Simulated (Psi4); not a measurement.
# HfN4H8 (SMILES N[Hf](N)(N)N): a chain of runs, part 2 of 2

Psi4 1.11.

## (4) The doublet cation: a geometry optimisation at UPBE0/def2-SVP (density fitting, core potential) (run 3)

Input file h8hfn4.dat:

```
memory 1600 MB

molecule geom {
  1 2
  N     -1.896439     0.540252    -0.559959
  Hf     0.000194    -0.000165     0.000134
  N     -0.095851    -1.832927     0.914346
  N      1.217805    -0.097851    -1.646416
  N      0.774191     1.391119     1.292043
  H     -2.358137     1.438234    -0.438996
  H     -2.573363    -0.105584    -0.962482
  H     -0.828031    -2.100679     1.569770
  H      0.501180    -2.643115     0.768264
  H      0.952070    -0.107121    -2.627984
  H      2.235079    -0.078779    -1.599998
  H      0.901660     1.315890     2.298159
  H      1.168925     2.281639     0.994536
  symmetry c1
}

set basis def2-SVP
set reference uks
set geom_maxiter 50

E, wfn = optimize('pbe0', return_wfn=True)
print_variables()
```

Started as:

```console
$ psi4 -n 1 h8hfn4.dat h8hfn4.out
```

h8hfn4.out:

```text
Psi4 1.11 release

gradient() will perform analytic gradient computation.

   => Loading Basis Set <=

    Name: DEF2-SVP
    Role: ORBITAL
    Keyword: BASIS

    !!!  WARNING: ECP capability is in beta. Please check occupations closely.  !!!

         ---------------------------------------------------------
                                   SCF
                              UKS Reference
                        1 Threads,   1525 MiB Core
         ---------------------------------------------------------

  ==> Geometry <==

    Molecular point group: c1
    Full point group: C1

    Geometry (in Angstrom), charge = 1, multiplicity = 2:

       Center              X                  Y                   Z               Mass
    ------------   -----------------  -----------------  -----------------  -----------------
         N           -1.896562640360     0.540337642322    -0.560063858861    14.003074004430
         HF           0.000070359640    -0.000079357678     0.000029141139   179.946557000000
         N           -0.095974640360    -1.832841357678     0.914241141139    14.003074004430
[... 9 lines of this table left out ...]
         H            1.168801359640     2.281724642322     0.994431141139     1.007825032230

  Running in c1 symmetry.

  Rotational constants: A =      0.08656  B =      0.08425  C =      0.08424 [cm^-1]
  Rotational constants: A =   2595.03263  B =   2525.69784  C =   2525.55393 [MHz]
  Nuclear repulsion =  207.554879685581284

  Charge       = 1
  Multiplicity = 2
  Electrons    = 47
  Nalpha       = 24
  Nbeta        = 23

  ==> Algorithm <==

  SCF Algorithm Type is DF.
  DIIS enabled.
  MOM disabled.
  Fractional occupation disabled.
  Guess Type is SAD.
  Energy threshold   = 1.00e-08
  Density threshold  = 1.00e-08
  Integral threshold = 1.00e-12

  ==> Primary Basis <==

  Basis Set: DEF2-SVP
    Blend: DEF2-SVP
    Number of shells: 60
    Number of basis functions: 128
    Number of Cartesian functions: 137
    Spherical Harmonics?: true
    Max angular momentum: 3

  Core potential: DEF2-SVP
    Number of shells: 4
    Number of ECP primitives: 10
    Number of ECP core electrons: 60
    Max angular momentum: 3

  ==> DFT Potential <==

   => LibXC <=

    Version 7.1.2

   => Composite Functional: PBE0 <=

    PBE0 Hyb-GGA Exchange-Correlation Functional

    Deriv               =              1
    GGA                 =           TRUE
    Meta                =          FALSE

    Exchange Hybrid     =           TRUE
    MP2 Hybrid          =          FALSE

   => Exchange Functionals <=

    0.7500   Perdew, Burke & Ernzerhof

   => Exact (HF) Exchange <=

    0.2500               HF

   => Correlation Functionals <=

    1.0000   Perdew, Burke & Ernzerhof

   => LibXC Density Thresholds  <==

    XC_HYB_GGA_XC_PBEH:  1.00E-15

   => Molecular Quadrature <=

    Radial Scheme          =       TREUTLER
    Pruning Scheme         =           NONE
    Nuclear Scheme         =       TREUTLER

    Blocking Scheme        =         OCTREE
    BS radius alpha        =              1
    Pruning alpha          =              1
    Radial Points          =             75
    Spherical Points       =            302
    Total Points           =         281391
    Total Blocks           =           2132
    Max Points             =            256
    Max Functions          =            125
    Weights Tolerance      =       1.00E-15

   => Loading Basis Set <=

    Name: (DEF2-SVP AUX)
    Role: JKFIT
    Keyword: DF_BASIS_SCF

  ==> Integral Setup <==

  DFHelper Memory: AOs need 0.089 GiB; user supplied 0.441 GiB.
  SCF_SUBTYPE=INCORE selected. In-core MEM_DF algorithm will be used.
  Using in-core AOs.

  ==> MemDFJK: Density-Fitted J/K Matrices <==

    J tasked:                   Yes
    K tasked:                   Yes
    wK tasked:                   No
    Memory [MiB]:               451
    Algorithm:                 Core
    Schwarz Cutoff:           1E-12
    Mask sparsity (%):       3.0151
    Fitting Condition:        1E-10

   => Auxiliary Basis Set <=

  Basis Set: (DEF2-SVP AUX)
    Blend: DEF2-UNIVERSAL-JKFIT
    Number of shells: 193
    Number of basis functions: 679
    Number of Cartesian functions: 873
    Spherical Harmonics?: true
    Max angular momentum: 6

  Cached 100.0% of DFT collocation blocks in 0.677 [GiB].

  Minimum eigenvalue in the overlap matrix is 5.6438030030E-03.
  Reciprocal condition number of the overlap matrix is 1.1142295924E-03.
    Using symmetric orthogonalization.

  ==> Pre-Iterations <==

  SCF Guess: Superposition of Atomic Densities via on-the-fly atomic UHF (no occupation information).

   -------------------------
    Irrep   Nso     Nmo
   -------------------------
     A        128     128
   -------------------------
    Total     128     128
   -------------------------

  ==> Iterations <==

                           Total Energy        Delta E     RMS |[F,P]|

[... 4 lines left out ...]
   @DF-UKS iter   4:  -271.06875724062883    1.85099e-02   4.43826e-03 ADIIS/DIIS
[... 8 lines left out ...]
   @DF-UKS iter  13:  -271.24592658673680   -4.60095e-05   4.88013e-05 DIIS
[... 8 lines left out ...]
   @DF-UKS iter  22:  -271.24597793661252   -1.25567e-10   3.64186e-08 DIIS
[... 52 lines left out ...]
    Final Occupation by Irrep:
[... 40 lines left out ...]
 Dipole X            :          0.0692940           -0.0118708            0.0574233
[... 227 lines left out ...]
    !!!  WARNING: ECP capability is in beta. Please check occupations closely.  !!!
[... 59 lines left out ...]
   @DF-UKS iter   7:  -271.24774532702406   -2.85096e-06   1.80556e-05 DIIS
[... 8 lines left out ...]
   @DF-UKS iter  16:  -271.24775214767357   -3.22302e-11   2.22243e-08 DIIS
[... 23 lines left out ...]
  @DF-UKS Final Energy:  -271.24775214768215
[... 34 lines left out ...]
 Dipole Y            :          0.3436675           -0.2377621            0.1059054
[... 209 lines left out ...]
   @DF-UKS iter   0:  -271.23021720827927   -2.71230e+02   3.84503e-03
[... 8 lines left out ...]
   @DF-UKS iter   9:  -271.25036728806072   -4.90756e-06   1.07612e-05 DIIS
[... 8 lines left out ...]
   @DF-UKS iter  18:  -271.25036891607800   -2.61480e-12   3.90795e-09 DIIS
[... 26 lines left out ...]
    Nuclear Repulsion Energy =            206.2713144533513230
[... 31 lines left out ...]
 Dipole Z            :         -0.2599344            0.1914182           -0.0685161
[... 203 lines left out ...]
   @DF-UKS iter   1:  -271.25119033072838    6.06446e-03   1.54101e-04 ADIIS/DIIS
[... 8 lines left out ...]
   @DF-UKS iter  10:  -271.25200915888058   -7.34045e-07   1.00079e-06 DIIS
[... 16 lines left out ...]
   @Spin Contamination Metric:   2.823692537E-02
[... 18 lines left out ...]
    Two-Electron Energy =                 333.8467529811721874
[... 120 lines left out ...]
	                                 ==> Convergence Check <==
[... 114 lines left out ...]
   @DF-UKS iter   3:  -271.25330723694668   -2.17687e-04   2.58268e-05 DIIS
[... 8 lines left out ...]
   @DF-UKS iter  12:  -271.25335874665092   -7.06109e-10   8.89464e-08 DIIS
[... 16 lines left out ...]
   @S   Observed:                5.000000000E-01
[... 18 lines left out ...]
    Total Energy =                       -271.2533587468333849
[... 195 lines left out ...]
    Weights Tolerance      =       1.00E-15
[... 45 lines left out ...]
   @DF-UKS iter   7:  -271.25646467268263   -2.80158e-06   8.31434e-06 DIIS
[... 8 lines left out ...]
  Energy and wave function converged.
[... 26 lines left out ...]
    One-Electron Energy =                -784.8092210130221247
[... 73 lines left out ...]
    Weights Tolerance      =       1.00E-15
[... 167 lines left out ...]
   @DF-UKS iter   2:  -271.26734185494081   -7.12080e-07   2.63214e-06 DIIS
[... 8 lines left out ...]
   @DF-UKS iter  11:  -271.26734194839094   -1.13687e-12   5.01802e-09 DIIS
[... 26 lines left out ...]
    Nuclear Repulsion Energy =            207.8924468923394500
[... 31 lines left out ...]
 Dipole Z            :          1.3742786           -1.5248858           -0.1506072
[... 192 lines left out ...]
   @DF-UKS iter   1:  -271.26734351642500    1.50900e-04   3.85681e-06 DIIS
[... 8 lines left out ...]
   @DF-UKS iter  10:  -271.26734368962894   -2.04636e-12   7.07910e-09 DIIS
[... 26 lines left out ...]
    Nuclear Repulsion Energy =            207.8877741852744236
[... 31 lines left out ...]
 Dipole Z            :          1.3659740           -1.5160711           -0.1500971
[... 203 lines left out ...]
   @DF-UKS iter   1:  -271.26734467535141    1.38456e-04   3.27182e-06 DIIS
[... 8 lines left out ...]
   @DF-UKS iter  10:  -271.26734484511258   -3.18323e-12   4.93495e-09 DIIS
[... 26 lines left out ...]
    Nuclear Repulsion Energy =            207.8887744892755336
[... 31 lines left out ...]
 Dipole Z            :          1.3548822           -1.5044291           -0.1495469
[... 192 lines left out ...]
   @DF-UKS iter   1:  -271.26734506956467   -9.02504e-05   2.68375e-06 DIIS
[... 8 lines left out ...]
   @DF-UKS iter  10:  -271.26734521186211   -2.72848e-12   5.76132e-09 DIIS
[... 61 lines left out ...]
    Nuclear Repulsion Energy =            207.8830800367624647
[... 31 lines left out ...]
 Dipole Z            :          1.3425748           -1.4918698           -0.1492950
[... 4 lines left out ...]
	total time  =         22 seconds =       0.37 minutes

         ------------------------------------------------------------
                                   SCF GRAD
         ------------------------------------------------------------

  ==> Geometry <==

    Molecular point group: c1
    Full point group: C1

    Geometry (in Angstrom), charge = 1, multiplicity = 2:

       Center              X                  Y                   Z               Mass
    ------------   -----------------  -----------------  -----------------  -----------------
         N           -1.854663651835     0.612610687526    -0.591579186983    14.003074004430
         HF          -0.058648442124    -0.039274807154     0.008448878967   179.946557000000
         N           -0.009607666591    -1.814333506083     0.934535510385    14.003074004430
[... 9 lines of this table left out ...]
         H            0.955687766878     2.458521742909     0.911630572919     1.007825032230

  Nuclear repulsion =  207.883080036762465

   => Molecular Quadrature <=

    Radial Scheme          =       TREUTLER
    Pruning Scheme         =           NONE
    Nuclear Scheme         =       TREUTLER

    Blocking Scheme        =         OCTREE
    BS radius alpha        =              1
    Pruning alpha          =              1
    Radial Points          =             75
    Spherical Points       =            302
    Total Points           =         281035
    Total Blocks           =           2115
    Max Points             =            256
    Max Functions          =            126
    Weights Tolerance      =       1.00E-15

  -Total Gradient:
     Atom            X                  Y                   Z
    ------   -----------------  -----------------  -----------------
       1        0.000033072861    -0.000018335185     0.000006988769
       2       -0.000021456960     0.000025247981     0.000018961574
       3       -0.000001912032     0.000011501513    -0.000012151224
[... 9 lines of this table left out ...]
      13        0.000010770476    -0.000007813285     0.000003995382

	total time  =          7 seconds =       0.12 minutes

    			-----------------------------------------

    			 OPTKING 3.0: for geometry optimizations

    			        with contributions from

    			-----------------------------------------

	                            ===> Fragment 1 <==

	 Z (Atomic Numbers)          Masses                          Geom
	       7.000000            14.003074         -3.50480636  1.15766642 -1.11792264
	      72.000000            179.946557        -0.11082949 -0.07421863  0.01596607
	       7.000000            14.003074         -0.01815586 -3.42859343  1.76601617
[... 9 lines of this table left out ...]
	       1.000000             1.007825          1.80598814  4.64593277  1.72273211

	 - Coordinate -           - BOHR/RAD -       - ANG/DEG -
	 R(1,2)           =         3.784485           2.002663
	 R(1,6)           =         1.929771           1.021191
	 R(1,7)           =         1.931148           1.021920
[... 50 lines of this table left out ...]
	 D(5,2,4,11)      =         1.509150          86.467942

	        --- Internal Coordinate Step in ANG or DEG, aJ/ANG or AJ/DEG ---
	-------------------------------------------------------------------------------
	           Coordinate      Previous         Force          Change          New
	           ----------      --------        ------          ------        ------
	               R(1,2)       2.00266        0.00033        0.00010       2.00276
	               R(1,6)       1.02119        0.00011        0.00001       1.02120
	               R(1,7)       1.02192        0.00011        0.00001       1.02193
[... 50 lines of this table left out ...]
	          D(5,2,4,11)      86.46794       -0.00000        0.02191      86.48985
	-------------------------------------------------------------------------------

	                                 ==> Convergence Check <==

	Measures of convergence in internal coordinates in au.

	Criteria marked as inactive (o), active & met (*), and active & unmet ( ).

	----------------------------------------------------------------------------------------------
	   Step    Total Energy     Delta E     Max Force     RMS Force      Max Disp      RMS Disp
	----------------------------------------------------------------------------------------------
	  Convergence Criteria     1.00e-06 *    3.00e-04 *             o    1.20e-03 *             o
	----------------------------------------------------------------------------------------------
	    24    -271.26734521   -3.67e-07 *    4.04e-05 *    1.09e-05 o    8.50e-04 *    3.44e-04 o  ~
	----------------------------------------------------------------------------------------------

Next Geometry in Ang
	Fragment 1 (Ang)

	    N  -1.8546798063   0.6125138909  -0.5916336319
	   Hf  -0.0584940637  -0.0392389750   0.0083626872
	    N  -0.0096657889  -1.8142329348   0.9345858279
[... 9 lines of this table left out ...]
	    H   0.9554907424   2.4585670706   0.9120954839

    Final optimized geometry and variables:
    Molecular point group: c1
    Full point group: C1

    Geometry (in Angstrom), charge = 1, multiplicity = 2:

    N           -1.854663651835     0.612610687526    -0.591579186983
    HF          -0.058648442124    -0.039274807154     0.008448878967
    N           -0.009607666591    -1.814333506083     0.934535510385
[... 9 lines of this table left out ...]
    H            0.955687766878     2.458521742909     0.911630572919

  Variable Map:
  ----------------------------------------------------------------------------
  "CURRENT ENERGY"              =>    -271.267345211862
  "CURRENT REFERENCE ENERGY"    =>    -271.267345211862
  "DD SOLVATION ENERGY"         =>       0.000000000000
  "DFT FUNCTIONAL TOTAL ENERGY" =>    -271.267345211862
  "DFT TOTAL ENERGY"            =>    -271.267345211862
  "DFT VV10 ENERGY"             =>       0.000000000000
  "DFT XC ENERGY"               =>     -27.425459767770
  "GRID ELECTRONS ALPHA"        =>      24.000019861548
  "GRID ELECTRONS BETA"         =>      23.000026012028
  "GRID ELECTRONS TOTAL"        =>      47.000045873576
  "NUCLEAR REPULSION ENERGY"    =>     207.883080036762
  "ONE-ELECTRON ENERGY"         =>    -786.980497537790
  "OPTIMIZATION ITERATIONS"     =>      24.000000000000
  "PCM POLARIZATION ENERGY"     =>       0.000000000000
  "PE ENERGY"                   =>       0.000000000000
  "SCF ITERATION ENERGY"        =>    -271.267345211862
  "SCF ITERATIONS"              =>      10.000000000000
  "SCF TOTAL ENERGY"            =>    -271.267345211862
  "TWO-ELECTRON ENERGY"         =>     335.255532056936
  "XC GRID RADIAL POINTS"       =>      75.000000000000
  "XC GRID SPHERICAL POINTS"    =>     302.000000000000
  "XC GRID TOTAL POINTS"        =>  281035.000000000000

  Array Variable Map:
  ----------------------------------------------------------------------------
  "CURRENT DIPOLE"              =>       0.944877543092 ... -0.149295021292 1 by 3
  "CURRENT GRADIENT"            =>       0.000033072861 ... 0.000003995382 13 by 3
  "DFT TOTAL GRADIENT"          =>       0.000033072861 ... 0.000003995382 13 by 3
  "SCF DIPOLE"                  =>       0.944877543092 ... -0.149295021292 1 by 3
  "SCF TOTAL ENERGIES"          =>    -271.267254819200 ... -271.267345211862 1 by 11
  "SCF TOTAL GRADIENT"          =>       0.000033072861 ... 0.000003995382 13 by 3

    Psi4 run time: 0:11:01.18

[set-up sections that repeat, and orbital energies of the middle runs, are left out above]
```

On the terminal:

```text
Optimizer: Optimization complete!
```

It took 11 min on 1 thread of Intel Xeon Platinum 8488C (Sapphire Rapids), shared host; peak memory 1.2 GiB.

Step by step:

| step | energy from the first frame kept (eV) | largest force (eV/Å) |
| --- | --- | --- |
| 0 | 0.0000 | 0.5307 |
| 1 | -0.0483 | 0.4274 |
| 2 | -0.1195 | 0.3651 |
| 3 | -0.1641 | 0.3223 |
| 4 | -0.2008 | 0.3045 |
| 5 | -0.2854 | 0.5798 |
| 6 | -0.3904 | 0.6611 |
| 7 | -0.4503 | 0.9366 |
| 8 | -0.4899 | 0.5897 |
| 9 | -0.5156 | 0.3127 |
| 10 | -0.5490 | 0.2367 |
| 11 | -0.5584 | 0.1649 |
| 12 | -0.5638 | 0.0711 |
| 13 | -0.5672 | 0.0828 |
| 14 | -0.5707 | 0.0828 |
| 15 | -0.5757 | 0.0639 |
| 16 | -0.5776 | 0.0599 |
| 17 | -0.5794 | 0.0419 |
| 18 | -0.5807 | 0.0344 |
| 19 | -0.5812 | 0.0230 |
| 20 | -0.5813 | 0.0148 |
| 21 | -0.5814 | 0.0141 |
| 22 | -0.5814 | 0.0080 |
| 23 | -0.5814 | 0.0020 |

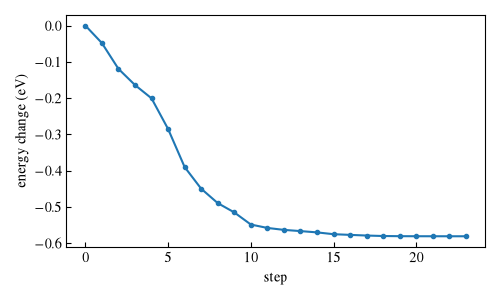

Energy along the run.

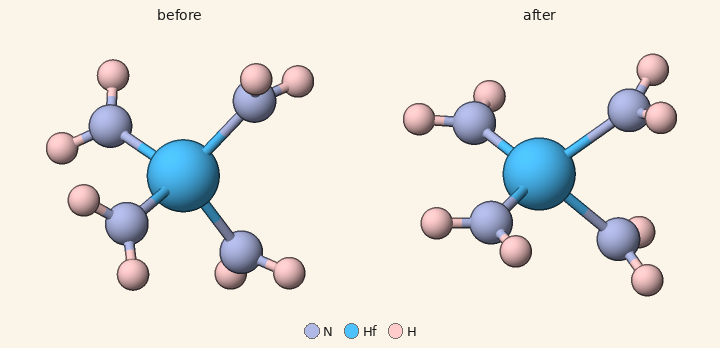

Before and after, at one scale.

After the run. Bond lengths: N1–Hf2 2.003 Å, Hf2–N3 2.003 Å, Hf2–N4 2.109 Å, Hf2–N5 2.115 Å, N1–H6 1.021 Å, N1–H7 1.022 Å, N3–H8 1.022 Å, N3–H9 1.021 Å, N4–H10 1.024 Å, N4–H11 1.024 Å, N5–H12 1.025 Å, N5–H13 1.025 Å. Some angles: N1–Hf2–N3 116.7°, N1–Hf2–N4 113.3°, N1–Hf2–N5 112.7°, N3–Hf2–N4 113.3°, N3–Hf2–N5 112.7°, N4–Hf2–N5 83.8°, Hf2–N1–H6 127.0°, Hf2–N1–H7 126.1°, Hf2–N3–H8 126.1°, Hf2–N3–H9 127.0°.

## (5) Results

This closing draws on all 2 parts.

| quantity | value |
| --- | --- |
| run 1, PBE0/def2-SVP: total energy at the end | -271.55156 Eh |
| run 1, PBE0/def2-SVP: dipole moment | 0.00 D |
| run 1, PBE0/def2-SVP: HOMO energy | -6.52 eV |
| run 1, PBE0/def2-SVP: LUMO energy | 0.36 eV |
| run 1, PBE0/def2-SVP: HOMO–LUMO gap | 6.88 eV |
| doublet cation, run 2: total energy | -271.24598 Eh |
| doublet cation, run 2: HOMO energy (highest over α and β) | -11.26 eV |
| doublet cation, run 2: LUMO energy (lowest over α and β) | -10.12 eV |
| doublet cation, run 2: ⟨S²⟩ | 0.774 |
| doublet cation, run 3: total energy at the end | -271.26735 Eh |
| doublet cation, run 3: HOMO energy (highest over α and β) | -11.60 eV |
| doublet cation, run 3: LUMO energy (lowest over α and β) | -8.77 eV |
| doublet cation, run 3: ⟨S²⟩ | 0.777 |
| adiabatic ionisation energy (to the doublet cation, no zero-point term) | 7.734 eV |

In words: The adiabatic ionisation energy (to the doublet cation, no zero-point term) is 7.73 eV (746 kJ/mol). The optimisation (run 1, PBE0/def2-SVP) took 7 steps and changed the energy by -0.014 eV. The optimisation (doublet cation, run 3) took 24 steps and changed the energy by -0.581 eV.
